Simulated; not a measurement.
**C₂H₉FSi₂: density, localisation and related maps**

```yaml
atoms:
  - { symbol: C, position_ang: [-1.3389, -0.4648, 2.1376] }
  - { symbol: Si, position_ang: [0.1781, 0.0805, 1.1774] }
  - { symbol: Si, position_ang: [-0.1187, -0.1451, -1.1390] }
  - { symbol: C, position_ang: [1.3179, 0.4957, -2.1333] }
  - { symbol: F, position_ang: [-1.4423, 0.6771, -1.5611] }
  - { symbol: H, position_ang: [-2.2087, 0.1288, 1.8483] }
  - { symbol: H, position_ang: [-1.5645, -1.5150, 1.9405] }
  - { symbol: H, position_ang: [-1.1838, -0.3444, 3.2118] }
  - { symbol: H, position_ang: [1.3625, -0.7418, 1.5642] }
  - { symbol: H, position_ang: [0.5085, 1.5011, 1.4911] }
  - { symbol: H, position_ang: [-0.3819, -1.5694, -1.4952] }
  - { symbol: H, position_ang: [1.1223, 0.4008, -3.2041] }
  - { symbol: H, position_ang: [1.5174, 1.5459, -1.9095] }
  - { symbol: H, position_ang: [2.2192, -0.0784, -1.8999] }
```

Geometry: PBE0-D4/def2-TZVP.

All numbers below come from an electronic-structure code, RKS PBE0-D4/def2-TZVPP.

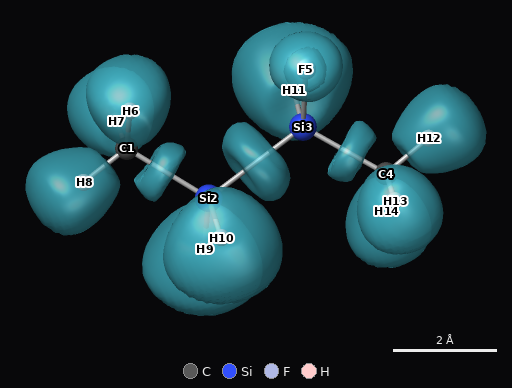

Figure 1. Isosurface of the electron localisation function at 0.8 (cyan), seen across its widest extent. Only the valence region is drawn (cores and ρ < 0.01 e/Å³ removed).

Q: Where are the electrons localised?

A: The surface consists of two regions between bonded C–Si atoms (shared pairs), one region between bonded Si–Si atoms (shared pairs), nine regions around hydrogen nuclei and one region wrapped around F (its lone pairs, merged into a ring or cap). Profiles from the grid: Si–F (1.61 Å): the ELF peaks at about 0.85 in the valence shell of F, 0.6 Å from its nucleus, and is about 0.55 at the midpoint. C–Si (1.86 Å): the ELF peaks at about 0.95 between the atoms, as expected for a shared electron pair.

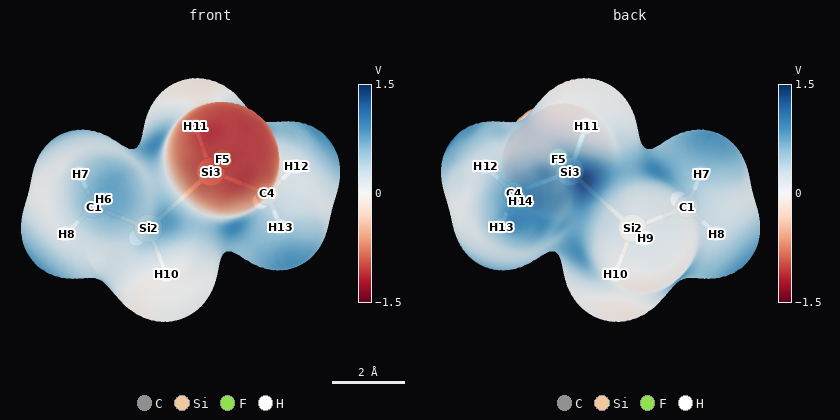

Figure 2. The electrostatic potential painted on the density surface at 0.002 e/bohr³, seen from the front and from behind; the colour scale runs from red (negative) to blue (positive).

Q: Which sites attract a positive test charge, and which a negative one?

A: A positive charge is drawn to the negative regions and a negative charge to the positive ones. The most negative region (about −1.1 V) lies over F5, the most positive (about +1.1 V) over Si3.

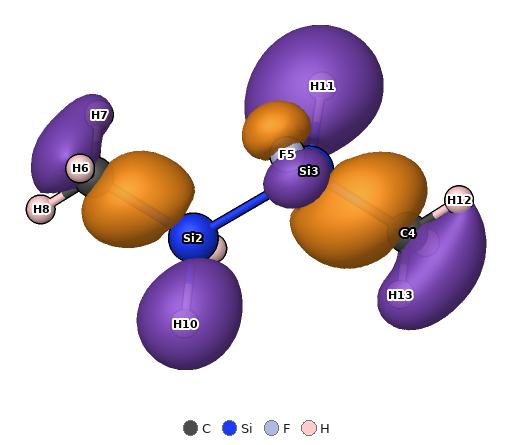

Figure 3. The HOMO−1 at ±0.1 Å⁻³ᐟ² (orange and purple are the two phases), seen at a tilt.

Q: What is the character of this orbital?

A: Its weight (Hirshfeld) is mainly on C4 (about 20 %), Si3 (about 20 %), H11 (about 15 %), Si2 (about 10 %), C1 (about 10 %) and H10 (about 5 %). Its energy is −9.00 eV.

Timing: the PBE0-D4/def2-TZVPP single point behind this (14 atoms in its input) took 1.9 s of wall time on 4 threads of AMD EPYC 9R45. Launch command: `dft run in.yaml --threads 4 --pin off --events-out ev --progress --plain --max-ram 10444MiB`. The host was shared, and the program was a development build.
